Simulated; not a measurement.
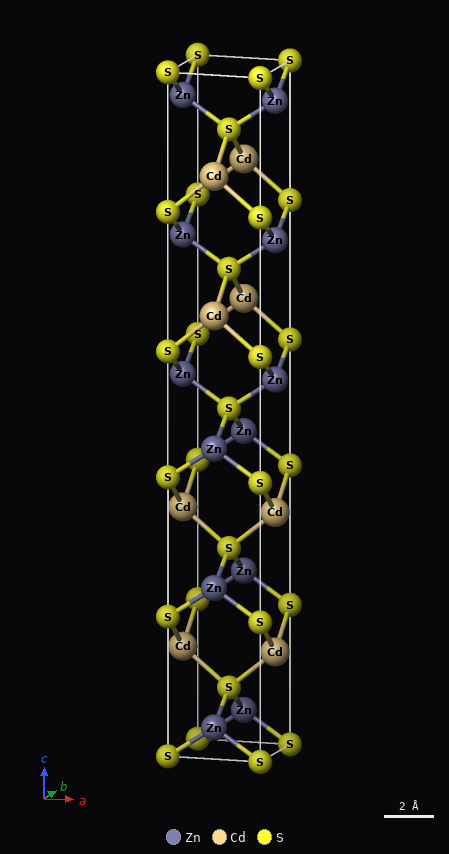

Ball-and-stick drawing of the structure, looking slightly off an axis. The conventional unit cell is outlined; an atom on or near a face, edge or corner is repeated at each equivalent position. Cell: a = 3.96 Å, b = 3.96 Å, c = 28.47 Å, α = 90.00°, β = 90.00°, γ = 90.00°.

The cell started as a structure type filled with these elements by a generator (whether the compound takes this form wasn't checked). Earlier steps of the study, as a rule a relaxation of our own, may have changed the cell and positions, so they can lie some per cent off the listed ones. An electronic-structure calculation with the program was run on it.

Q: Give a description of the structure.

A: The formula is Zn₃Cd₂S₅. The atoms follow space group I-4m2 (No. 119); the Bravais lattice is body-centred tetragonal. Cell content 6 Zn, 4 Cd, 10 S; Z = 2. Each Zn atom is coordinated by four S in a tetrahedral arrangement at about 2.4 Å. Each Cd atom is coordinated by four S in a distorted tetrahedral arrangement at about 2.5 Å. S takes three kinds of site: 4e with two Zn and two Cd in a distorted tetrahedral arrangement (about 2.4 Å to Zn, 2.5 Å to Cd); 4e with two Zn and two Cd in a distorted tetrahedral arrangement (about 2.4 Å to Zn, 2.5 Å to Cd); 2a with four Zn in a tetrahedral arrangement at about 2.4 Å. The bonds build a three-dimensional framework.

Computational set-up: DFT PBE, scalar-relativistic, plane waves, PAW, an energy cutoff of 420 eV, k-points about 0.22 Å⁻¹ apart, Gaussian smearing of 0.02 eV, no spin polarisation.

Q: Classify it as metallic or gapped, with the value.

A: A semiconductor at this level, with a gap of 1.46 eV, direct.

Q: Predict the Bader charges.

A: Zn +0.89 e; Cd +0.85 e; S -0.87 e.

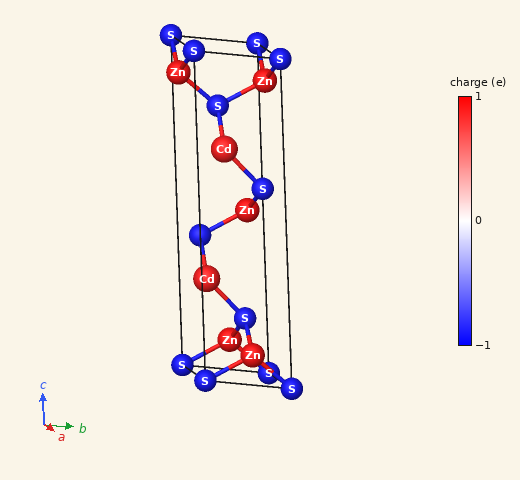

The atoms coloured by those charges. The run's cell of 10 atoms is drawn in a reduced setting, so axes and origin can differ from the first picture.

Q: Can this geometry be taken as optimised?

A: Yes. All forces vanish to within 0.01 eV/Å. The pressure is 0.0 GPa, close to zero.

Timing: the PBE single point behind this (10 atoms in its input) needed 5.2 min of wall time on 4 threads of Arm Neoverse V1, with a peak memory of 3 GiB. The command was `dft run input.yaml --threads 4 --pin off --max-ram 8192MiB --backend cpu --events-out ev --progress --plain --runs-dir out`. The host was shared, so the time is rough. The program was a development build.
